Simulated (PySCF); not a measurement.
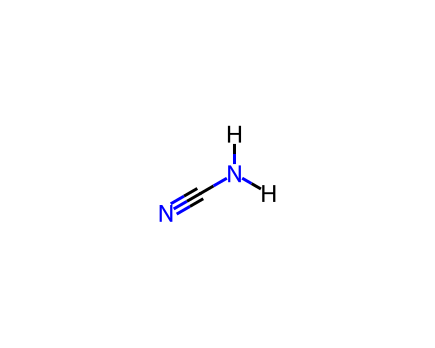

(Drawn from a calculation with PySCF.)

A structural formula.

Q: Transcribe the drawing into SMILES.

A: N#CN

Q: Give the formula, hydrogens included.

A: CH2N2.

Q: An optimisation with PBE0-D3(BJ)/def2-SVP gave a structure of which point group?

A: Cs.

The PBE0-D3(BJ)/def2-SVP geometry optimisation behind this (5 atoms in its input) took 3.9 s (wall time) on one thread of Arm Neoverse V1, with a peak memory of 0.26 GiB. The host was shared with other jobs.
